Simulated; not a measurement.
# Si5H12O3: molecular dynamics (part 1 of 3)

System: Si5H12O3.
Method: RKS PBE0-D4/STO-3G.

It belongs to a series of runs on one base structure; here: dynamics from the start. Figures and captions count atoms from 1; the log counts them from 0 in places.

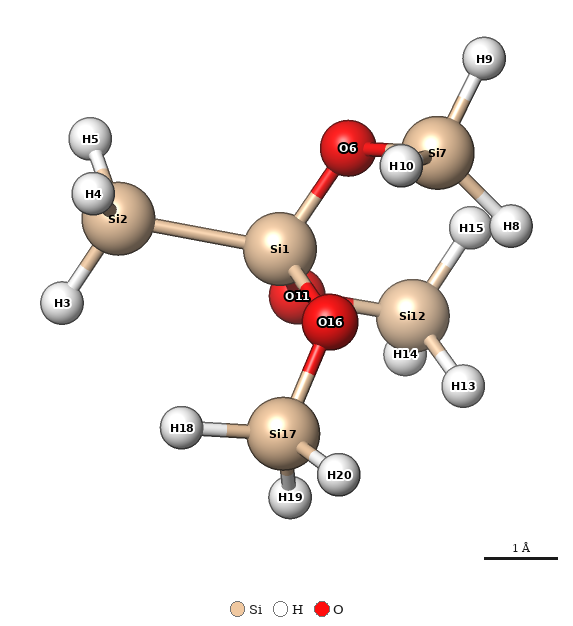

Fig. 1: The structure as given in the input (ball-and-stick view, seen at a tilt; atoms are numbered from 1 in the order of the input).

The input
```yaml
crystal:
  periodic: [false, false, false]
  atoms:
    - { symbol: Si, position_ang: [-0.123878, -0.144453, 0.582056] }
    - { symbol: Si, position_ang: [0.232729, 0.115576, 2.802373] }
    - { symbol: H, position_ang: [-1.006466, 0.037815, 3.538038] }
    - { symbol: H, position_ang: [1.109124, -0.917957, 3.299395] }
    - { symbol: H, position_ang: [0.842823, 1.393301, 3.080076] }
    - { symbol: O, position_ang: [1.246967, 0.175985, -0.339994] }
    - { symbol: Si, position_ang: [1.742777, -1.034339, -1.423206] }
    - { symbol: H, position_ang: [0.762173, -1.334372, -2.446024] }
    - { symbol: H, position_ang: [2.909076, -0.484555, -2.075632] }
    - { symbol: H, position_ang: [2.136002, -2.265803, -0.77091] }
    - { symbol: O, position_ang: [-1.35272, 0.930974, 0.174999] }
    - { symbol: Si, position_ang: [-1.760698, 1.122558, -1.460425] }
    - { symbol: H, position_ang: [-2.247739, -0.111448, -2.044748] }
    - { symbol: H, position_ang: [-2.815929, 2.107135, -1.505086] }
    - { symbol: H, position_ang: [-0.649317, 1.586852, -2.265469] }
    - { symbol: O, position_ang: [-0.503446, -1.697698, 0.04121] }
    - { symbol: Si, position_ang: [-1.779999, -2.568603, 0.728184] }
    - { symbol: H, position_ang: [-1.600003, -2.725743, 2.15781] }
    - { symbol: H, position_ang: [-3.057734, -1.921254, 0.509709] }
    - { symbol: H, position_ang: [-1.79134, -3.868672, 0.100843] }
basis:
  gaussian: { orbitals: STO-3G }
hamiltonian:
  xc: pbe0
  dispersion: d4
md:
  timestep: 0.5
  n_steps: 471
  ensemble: nvt_langevin
  temperature: 400.0
  initial_velocities: maxwell_boltzmann
  seed: 655728
  friction: 0.02
```

Command:
```bash
dft run input.yaml --threads 2 --pin off --max-ram 3072MiB --backend cpu --events-out ev --progress --plain --runs-dir out
```

The program's output
```
Engine: dft, aarch64-unknown-linux-gnu
Functional definition: PBE0
  parameter a = 0.25
  parameter kappa = 0.804
  parameter beta = 0.06672455060314922
  exchange = (1 - a)*pbe_x(kappa = kappa, mu = beta*pi^2/3) + a*exact_x
  correlation = pbe_c(beta = beta)
979 factors; integrals over basis functions are off by at most 1.1e-5 eV
mean field evaluation 1: about -45157.7558 eV, gradient 4.5e1 eV
mean field evaluation 2: about -45157.2878 eV, gradient 4.9e1 eV
mean field evaluation 4: about -45164.4600 eV, gradient 1.1e0 eV
mean field evaluation 8: about -45164.4380 eV, gradient 2.1e-2 eV
mean field -45164.43797479 eV, -1659.7624820179 hartree, gradient 1.5e-5 eV, S^2 0.000000; 0 other end points of the search recorded, 0 dependent functions left out
the calculation of the forces begins
reference -45164.43799887 eV, -1659.7624829030 hartree; 53, 53 occupied and 19, 19 virtual orbitals, 979 factors
md step     0: t =     0.00 fs  T =   380.0 K  F+E_penalty+E_count = -45165.05379684 eV  E_kin = 0.982376 eV  (24 SCF iters)
these checks for a lower state are left out or cut short: starts, cluster_reference, orbital_swaps, neighbouring_geometries, increment
979 factors; integrals over basis functions are off by at most 1.1e-5 eV
mean field evaluation 16: about -45164.4438 eV, gradient 7.0e-1 eV
mean field -45164.42035186 eV, -1659.7618343871 hartree, gradient 8.2e-6 eV, S^2 0.000000; 0 other end points of the search recorded, 0 dependent functions left out
the calculation of the forces begins
reference -45164.42037591 eV, -1659.7618352710 hartree; 53, 53 occupied and 19, 19 virtual orbitals, 979 factors
md step     1: t =     0.50 fs  T =   397.6 K  F+E_penalty+E_count = -45165.03672613 eV  E_kin = 1.027813 eV  (27 SCF iters, 3 dispersion substeps)
[... from here on the SCF iterations and repeated set-up lines of each step are left out, up to the last step ...]
md step     2: t =     1.00 fs  T =   389.2 K  F+E_penalty+E_count = -45164.98543174 eV  E_kin = 1.006227 eV  (27 SCF iters, 3 dispersion substeps)
md step     3: t =     1.50 fs  T =   357.6 K  F+E_penalty+E_count = -45164.90901912 eV  E_kin = 0.924448 eV  (27 SCF iters, 3 dispersion substeps)
md step     4: t =     2.00 fs  T =   341.9 K  F+E_penalty+E_count = -45164.82183598 eV  E_kin = 0.884001 eV  (27 SCF iters, 3 dispersion substeps)
md step     5: t =     2.50 fs  T =   310.4 K  F+E_penalty+E_count = -45164.74245932 eV  E_kin = 0.802511 eV  (27 SCF iters, 3 dispersion substeps)
md step     6: t =     3.00 fs  T =   296.6 K  F+E_penalty+E_count = -45164.69053473 eV  E_kin = 0.766673 eV  (27 SCF iters, 3 dispersion substeps)
md step     7: t =     3.50 fs  T =   284.6 K  F+E_penalty+E_count = -45164.67287115 eV  E_kin = 0.735757 eV  (26 SCF iters, 3 dispersion substeps)
md step     8: t =     4.00 fs  T =   276.5 K  F+E_penalty+E_count = -45164.68362584 eV  E_kin = 0.714773 eV  (27 SCF iters, 3 dispersion substeps)
md step     9: t =     4.50 fs  T =   293.0 K  F+E_penalty+E_count = -45164.70913810 eV  E_kin = 0.757399 eV  (27 SCF iters, 3 dispersion substeps)
md step    10: t =     5.00 fs  T =   290.4 K  F+E_penalty+E_count = -45164.73640490 eV  E_kin = 0.750760 eV  (26 SCF iters, 3 dispersion substeps)
md step    11: t =     5.50 fs  T =   287.4 K  F+E_penalty+E_count = -45164.75129929 eV  E_kin = 0.743084 eV  (27 SCF iters, 3 dispersion substeps)
md step    12: t =     6.00 fs  T =   252.4 K  F+E_penalty+E_count = -45164.74335845 eV  E_kin = 0.652543 eV  (28 SCF iters, 3 dispersion substeps)
md step    13: t =     6.50 fs  T =   222.0 K  F+E_penalty+E_count = -45164.71354323 eV  E_kin = 0.573870 eV  (28 SCF iters, 3 dispersion substeps)
md step    14: t =     7.00 fs  T =   229.2 K  F+E_penalty+E_count = -45164.66615025 eV  E_kin = 0.592542 eV  (28 SCF iters, 3 dispersion substeps)
md step    15: t =     7.50 fs  T =   212.4 K  F+E_penalty+E_count = -45164.60643877 eV  E_kin = 0.549068 eV  (28 SCF iters, 3 dispersion substeps)
md step    16: t =     8.00 fs  T =   178.0 K  F+E_penalty+E_count = -45164.54467893 eV  E_kin = 0.460065 eV  (27 SCF iters, 3 dispersion substeps)
md step    17: t =     8.50 fs  T =   150.3 K  F+E_penalty+E_count = -45164.49413944 eV  E_kin = 0.388651 eV  (21 SCF iters, 3 dispersion substeps)
md step    18: t =     9.00 fs  T =   150.9 K  F+E_penalty+E_count = -45164.46648826 eV  E_kin = 0.390180 eV  (23 SCF iters, 3 dispersion substeps)
md step    19: t =     9.50 fs  T =   158.5 K  F+E_penalty+E_count = -45164.46665630 eV  E_kin = 0.409794 eV  (22 SCF iters, 3 dispersion substeps)
md step    20: t =    10.00 fs  T =   183.6 K  F+E_penalty+E_count = -45164.49187210 eV  E_kin = 0.474694 eV  (21 SCF iters, 3 dispersion substeps)
md step    21: t =    10.50 fs  T =   210.2 K  F+E_penalty+E_count = -45164.53704161 eV  E_kin = 0.543503 eV  (21 SCF iters, 3 dispersion substeps)
md step    22: t =    11.00 fs  T =   253.2 K  F+E_penalty+E_count = -45164.59043004 eV  E_kin = 0.654564 eV  (26 SCF iters, 3 dispersion substeps)
md step    23: t =    11.50 fs  T =   272.1 K  F+E_penalty+E_count = -45164.64075690 eV  E_kin = 0.703355 eV  (27 SCF iters, 3 dispersion substeps)
md step    24: t =    12.00 fs  T =   291.7 K  F+E_penalty+E_count = -45164.67730544 eV  E_kin = 0.754098 eV  (27 SCF iters, 3 dispersion substeps)
md step    25: t =    12.50 fs  T =   310.9 K  F+E_penalty+E_count = -45164.69166863 eV  E_kin = 0.803757 eV  (27 SCF iters, 3 dispersion substeps)
md step    26: t =    13.00 fs  T =   318.2 K  F+E_penalty+E_count = -45164.68157510 eV  E_kin = 0.822706 eV  (27 SCF iters, 3 dispersion substeps)
md step    27: t =    13.50 fs  T =   313.6 K  F+E_penalty+E_count = -45164.65142473 eV  E_kin = 0.810822 eV  (27 SCF iters, 3 dispersion substeps)
md step    28: t =    14.00 fs  T =   278.0 K  F+E_penalty+E_count = -45164.60988411 eV  E_kin = 0.718711 eV  (27 SCF iters, 3 dispersion substeps)
md step    29: t =    14.50 fs  T =   262.8 K  F+E_penalty+E_count = -45164.56359099 eV  E_kin = 0.679313 eV  (27 SCF iters, 3 dispersion substeps)
md step    30: t =    15.00 fs  T =   241.1 K  F+E_penalty+E_count = -45164.52677097 eV  E_kin = 0.623298 eV  (27 SCF iters, 3 dispersion substeps)
md step    31: t =    15.50 fs  T =   231.4 K  F+E_penalty+E_count = -45164.50492885 eV  E_kin = 0.598109 eV  (28 SCF iters, 3 dispersion substeps)
md step    32: t =    16.00 fs  T =   224.6 K  F+E_penalty+E_count = -45164.50145045 eV  E_kin = 0.580687 eV  (28 SCF iters, 3 dispersion substeps)
md step    33: t =    16.50 fs  T =   253.4 K  F+E_penalty+E_count = -45164.51624354 eV  E_kin = 0.655107 eV  (28 SCF iters, 3 dispersion substeps)
md step    34: t =    17.00 fs  T =   249.2 K  F+E_penalty+E_count = -45164.53864945 eV  E_kin = 0.644125 eV  (28 SCF iters, 3 dispersion substeps)
md step    35: t =    17.50 fs  T =   256.2 K  F+E_penalty+E_count = -45164.56086505 eV  E_kin = 0.662405 eV  (27 SCF iters, 3 dispersion substeps)
md step    36: t =    18.00 fs  T =   282.5 K  F+E_penalty+E_count = -45164.57586309 eV  E_kin = 0.730439 eV  (23 SCF iters, 3 dispersion substeps)
md step    37: t =    18.50 fs  T =   291.3 K  F+E_penalty+E_count = -45164.57293468 eV  E_kin = 0.753019 eV  (28 SCF iters, 3 dispersion substeps)
md step    38: t =    19.00 fs  T =   288.7 K  F+E_penalty+E_count = -45164.54802837 eV  E_kin = 0.746337 eV  (28 SCF iters, 3 dispersion substeps)
md step    39: t =    19.50 fs  T =   268.0 K  F+E_penalty+E_count = -45164.50286868 eV  E_kin = 0.692726 eV  (28 SCF iters, 3 dispersion substeps)
md step    40: t =    20.00 fs  T =   251.4 K  F+E_penalty+E_count = -45164.44108242 eV  E_kin = 0.649886 eV  (28 SCF iters, 3 dispersion substeps)
md step    41: t =    20.50 fs  T =   224.8 K  F+E_penalty+E_count = -45164.37492418 eV  E_kin = 0.581030 eV  (28 SCF iters, 3 dispersion substeps)
md step    42: t =    21.00 fs  T =   199.7 K  F+E_penalty+E_count = -45164.31813586 eV  E_kin = 0.516342 eV  (27 SCF iters, 3 dispersion substeps)
md step    43: t =    21.50 fs  T =   189.8 K  F+E_penalty+E_count = -45164.28309512 eV  E_kin = 0.490690 eV  (22 SCF iters, 3 dispersion substeps)
md step    44: t =    22.00 fs  T =   191.3 K  F+E_penalty+E_count = -45164.27513819 eV  E_kin = 0.494632 eV  (21 SCF iters, 3 dispersion substeps)
md step    45: t =    22.50 fs  T =   222.8 K  F+E_penalty+E_count = -45164.29491867 eV  E_kin = 0.576066 eV  (21 SCF iters, 3 dispersion substeps)
md step    46: t =    23.00 fs  T =   241.0 K  F+E_penalty+E_count = -45164.32946963 eV  E_kin = 0.622909 eV  (27 SCF iters, 3 dispersion substeps)
md step    47: t =    23.50 fs  T =   264.7 K  F+E_penalty+E_count = -45164.36320134 eV  E_kin = 0.684351 eV  (27 SCF iters, 3 dispersion substeps)
md step    48: t =    24.00 fs  T =   253.8 K  F+E_penalty+E_count = -45164.39408266 eV  E_kin = 0.656124 eV  (28 SCF iters, 3 dispersion substeps)
md step    49: t =    24.50 fs  T =   279.7 K  F+E_penalty+E_count = -45164.42289360 eV  E_kin = 0.723016 eV  (28 SCF iters, 3 dispersion substeps)
md step    50: t =    25.00 fs  T =   298.5 K  F+E_penalty+E_count = -45164.44552633 eV  E_kin = 0.771755 eV  (28 SCF iters, 3 dispersion substeps)
md step    51: t =    25.50 fs  T =   320.6 K  F+E_penalty+E_count = -45164.46161074 eV  E_kin = 0.828833 eV  (28 SCF iters, 3 dispersion substeps)
md step    52: t =    26.00 fs  T =   342.5 K  F+E_penalty+E_count = -45164.46958172 eV  E_kin = 0.885532 eV  (28 SCF iters, 3 dispersion substeps)
md step    53: t =    26.50 fs  T =   361.2 K  F+E_penalty+E_count = -45164.47666969 eV  E_kin = 0.933763 eV  (28 SCF iters, 3 dispersion substeps)
md step    54: t =    27.00 fs  T =   354.6 K  F+E_penalty+E_count = -45164.48415622 eV  E_kin = 0.916737 eV  (24 SCF iters, 3 dispersion substeps)
md step    55: t =    27.50 fs  T =   362.3 K  F+E_penalty+E_count = -45164.49557552 eV  E_kin = 0.936683 eV  (28 SCF iters, 3 dispersion substeps)
md step    56: t =    28.00 fs  T =   360.6 K  F+E_penalty+E_count = -45164.50957119 eV  E_kin = 0.932307 eV  (28 SCF iters, 3 dispersion substeps)
md step    57: t =    28.50 fs  T =   365.2 K  F+E_penalty+E_count = -45164.52331807 eV  E_kin = 0.944000 eV  (28 SCF iters, 3 dispersion substeps)
md step    58: t =    29.00 fs  T =   347.0 K  F+E_penalty+E_count = -45164.54275485 eV  E_kin = 0.897005 eV  (27 SCF iters, 3 dispersion substeps)
md step    59: t =    29.50 fs  T =   343.8 K  F+E_penalty+E_count = -45164.56700496 eV  E_kin = 0.888907 eV  (27 SCF iters, 3 dispersion substeps)
md step    60: t =    30.00 fs  T =   363.0 K  F+E_penalty+E_count = -45164.59723129 eV  E_kin = 0.938360 eV  (27 SCF iters, 3 dispersion substeps)
md step    61: t =    30.50 fs  T =   374.2 K  F+E_penalty+E_count = -45164.63147636 eV  E_kin = 0.967393 eV  (27 SCF iters, 3 dispersion substeps)
md step    62: t =    31.00 fs  T =   340.9 K  F+E_penalty+E_count = -45164.65579859 eV  E_kin = 0.881236 eV  (27 SCF iters, 3 dispersion substeps)
md step    63: t =    31.50 fs  T =   327.9 K  F+E_penalty+E_count = -45164.66527981 eV  E_kin = 0.847722 eV  (28 SCF iters, 3 dispersion substeps)
md step    64: t =    32.00 fs  T =   333.0 K  F+E_penalty+E_count = -45164.66466377 eV  E_kin = 0.860969 eV  (28 SCF iters, 3 dispersion substeps)
md step    65: t =    32.50 fs  T =   326.4 K  F+E_penalty+E_count = -45164.65317868 eV  E_kin = 0.843815 eV  (29 SCF iters, 3 dispersion substeps)
md step    66: t =    33.00 fs  T =   314.5 K  F+E_penalty+E_count = -45164.63196810 eV  E_kin = 0.813102 eV  (29 SCF iters, 3 dispersion substeps)
md step    67: t =    33.50 fs  T =   304.4 K  F+E_penalty+E_count = -45164.60449532 eV  E_kin = 0.787040 eV  (28 SCF iters, 3 dispersion substeps)
md step    68: t =    34.00 fs  T =   294.9 K  F+E_penalty+E_count = -45164.57251511 eV  E_kin = 0.762426 eV  (29 SCF iters, 3 dispersion substeps)
md step    69: t =    34.50 fs  T =   252.5 K  F+E_penalty+E_count = -45164.53588548 eV  E_kin = 0.652777 eV  (29 SCF iters, 3 dispersion substeps)
md step    70: t =    35.00 fs  T =   246.5 K  F+E_penalty+E_count = -45164.49977270 eV  E_kin = 0.637370 eV  (29 SCF iters, 3 dispersion substeps)
md step    71: t =    35.50 fs  T =   246.0 K  F+E_penalty+E_count = -45164.46909799 eV  E_kin = 0.636024 eV  (22 SCF iters, 3 dispersion substeps)
md step    72: t =    36.00 fs  T =   254.7 K  F+E_penalty+E_count = -45164.44919828 eV  E_kin = 0.658348 eV  (24 SCF iters, 3 dispersion substeps)
md step    73: t =    36.50 fs  T =   273.6 K  F+E_penalty+E_count = -45164.44694140 eV  E_kin = 0.707263 eV  (29 SCF iters, 3 dispersion substeps)
md step    74: t =    37.00 fs  T =   270.9 K  F+E_penalty+E_count = -45164.45993639 eV  E_kin = 0.700373 eV  (29 SCF iters, 3 dispersion substeps)
md step    75: t =    37.50 fs  T =   267.1 K  F+E_penalty+E_count = -45164.47796024 eV  E_kin = 0.690554 eV  (29 SCF iters, 3 dispersion substeps)
md step    76: t =    38.00 fs  T =   268.3 K  F+E_penalty+E_count = -45164.49741039 eV  E_kin = 0.693676 eV  (28 SCF iters, 3 dispersion substeps)
md step    77: t =    38.50 fs  T =   265.9 K  F+E_penalty+E_count = -45164.51510414 eV  E_kin = 0.687403 eV  (27 SCF iters, 3 dispersion substeps)
md step    78: t =    39.00 fs  T =   272.1 K  F+E_penalty+E_count = -45164.52888280 eV  E_kin = 0.703504 eV  (27 SCF iters, 3 dispersion substeps)
md step    79: t =    39.50 fs  T =   274.8 K  F+E_penalty+E_count = -45164.53766035 eV  E_kin = 0.710469 eV  (28 SCF iters, 3 dispersion substeps)
md step    80: t =    40.00 fs  T =   284.3 K  F+E_penalty+E_count = -45164.53966957 eV  E_kin = 0.735030 eV  (27 SCF iters, 3 dispersion substeps)
md step    81: t =    40.50 fs  T =   283.1 K  F+E_penalty+E_count = -45164.53931767 eV  E_kin = 0.731802 eV  (28 SCF iters, 3 dispersion substeps)
md step    82: t =    41.00 fs  T =   302.2 K  F+E_penalty+E_count = -45164.53437975 eV  E_kin = 0.781172 eV  (27 SCF iters, 3 dispersion substeps)
md step    83: t =    41.50 fs  T =   291.4 K  F+E_penalty+E_count = -45164.51906242 eV  E_kin = 0.753288 eV  (28 SCF iters, 3 dispersion substeps)
md step    84: t =    42.00 fs  T =   297.6 K  F+E_penalty+E_count = -45164.49942849 eV  E_kin = 0.769461 eV  (28 SCF iters, 3 dispersion substeps)
md step    85: t =    42.50 fs  T =   303.6 K  F+E_penalty+E_count = -45164.47917921 eV  E_kin = 0.784909 eV  (28 SCF iters, 3 dispersion substeps)
md step    86: t =    43.00 fs  T =   297.4 K  F+E_penalty+E_count = -45164.46723057 eV  E_kin = 0.768810 eV  (28 SCF iters, 3 dispersion substeps)
md step    87: t =    43.50 fs  T =   289.4 K  F+E_penalty+E_count = -45164.47229996 eV  E_kin = 0.748233 eV  (28 SCF iters, 3 dispersion substeps)
md step    88: t =    44.00 fs  T =   288.8 K  F+E_penalty+E_count = -45164.49727523 eV  E_kin = 0.746669 eV  (28 SCF iters, 3 dispersion substeps)
md step    89: t =    44.50 fs  T =   299.5 K  F+E_penalty+E_count = -45164.53776843 eV  E_kin = 0.774291 eV  (28 SCF iters, 3 dispersion substeps)
md step    90: t =    45.00 fs  T =   315.3 K  F+E_penalty+E_count = -45164.58224519 eV  E_kin = 0.815004 eV  (23 SCF iters, 3 dispersion substeps)
md step    91: t =    45.50 fs  T =   347.6 K  F+E_penalty+E_count = -45164.62055861 eV  E_kin = 0.898515 eV  (28 SCF iters, 3 dispersion substeps)
md step    92: t =    46.00 fs  T =   337.4 K  F+E_penalty+E_count = -45164.63708937 eV  E_kin = 0.872278 eV  (28 SCF iters, 3 dispersion substeps)
md step    93: t =    46.50 fs  T =   335.4 K  F+E_penalty+E_count = -45164.62713838 eV  E_kin = 0.867088 eV  (28 SCF iters, 3 dispersion substeps)
md step    94: t =    47.00 fs  T =   311.6 K  F+E_penalty+E_count = -45164.59185351 eV  E_kin = 0.805672 eV  (27 SCF iters, 3 dispersion substeps)
md step    95: t =    47.50 fs  T =   295.9 K  F+E_penalty+E_count = -45164.53883744 eV  E_kin = 0.765042 eV  (27 SCF iters, 3 dispersion substeps)
md step    96: t =    48.00 fs  T =   275.5 K  F+E_penalty+E_count = -45164.48193087 eV  E_kin = 0.712125 eV  (27 SCF iters, 3 dispersion substeps)
md step    97: t =    48.50 fs  T =   247.2 K  F+E_penalty+E_count = -45164.43434476 eV  E_kin = 0.638974 eV  (27 SCF iters, 3 dispersion substeps)
md step    98: t =    49.00 fs  T =   240.2 K  F+E_penalty+E_count = -45164.40469700 eV  E_kin = 0.620973 eV  (27 SCF iters, 3 dispersion substeps)
md step    99: t =    49.50 fs  T =   244.3 K  F+E_penalty+E_count = -45164.39945747 eV  E_kin = 0.631497 eV  (27 SCF iters, 3 dispersion substeps)
md step   100: t =    50.00 fs  T =   255.1 K  F+E_penalty+E_count = -45164.41599495 eV  E_kin = 0.659442 eV  (27 SCF iters, 3 dispersion substeps)
md step   101: t =    50.50 fs  T =   270.3 K  F+E_penalty+E_count = -45164.44526512 eV  E_kin = 0.698852 eV  (27 SCF iters, 3 dispersion substeps)
md step   102: t =    51.00 fs  T =   287.4 K  F+E_penalty+E_count = -45164.48029687 eV  E_kin = 0.743079 eV  (27 SCF iters, 3 dispersion substeps)
md step   103: t =    51.50 fs  T =   321.0 K  F+E_penalty+E_count = -45164.51349180 eV  E_kin = 0.829877 eV  (27 SCF iters, 3 dispersion substeps)
md step   104: t =    52.00 fs  T =   335.1 K  F+E_penalty+E_count = -45164.53705882 eV  E_kin = 0.866291 eV  (27 SCF iters, 3 dispersion substeps)
md step   105: t =    52.50 fs  T =   360.1 K  F+E_penalty+E_count = -45164.54198170 eV  E_kin = 0.930843 eV  (27 SCF iters, 3 dispersion substeps)
md step   106: t =    53.00 fs  T =   326.7 K  F+E_penalty+E_count = -45164.52302934 eV  E_kin = 0.844507 eV  (27 SCF iters, 3 dispersion substeps)
md step   107: t =    53.50 fs  T =   315.8 K  F+E_penalty+E_count = -45164.48873605 eV  E_kin = 0.816515 eV  (24 SCF iters, 3 dispersion substeps)
md step   108: t =    54.00 fs  T =   313.4 K  F+E_penalty+E_count = -45164.44601288 eV  E_kin = 0.810295 eV  (27 SCF iters, 3 dispersion substeps)
md step   109: t =    54.50 fs  T =   307.7 K  F+E_penalty+E_count = -45164.39975375 eV  E_kin = 0.795528 eV  (27 SCF iters, 3 dispersion substeps)
md step   110: t =    55.00 fs  T =   287.0 K  F+E_penalty+E_count = -45164.35761595 eV  E_kin = 0.741885 eV  (27 SCF iters, 3 dispersion substeps)
md step   111: t =    55.50 fs  T =   276.2 K  F+E_penalty+E_count = -45164.32834426 eV  E_kin = 0.714092 eV  (27 SCF iters, 3 dispersion substeps)
md step   112: t =    56.00 fs  T =   255.6 K  F+E_penalty+E_count = -45164.32215593 eV  E_kin = 0.660820 eV  (27 SCF iters, 3 dispersion substeps)
md step   113: t =    56.50 fs  T =   283.0 K  F+E_penalty+E_count = -45164.34142803 eV  E_kin = 0.731488 eV  (27 SCF iters, 3 dispersion substeps)
md step   114: t =    57.00 fs  T =   297.1 K  F+E_penalty+E_count = -45164.37984148 eV  E_kin = 0.768053 eV  (27 SCF iters, 3 dispersion substeps)
```

Run time: the PBE0-D4/STO-3G dynamics run behind this (20 atoms in its input) took 34 min (wall time) on 2 threads of Arm Neoverse V2, with a peak memory of 0.23 GiB. The host was shared, so the time is rough. The program was a development build.
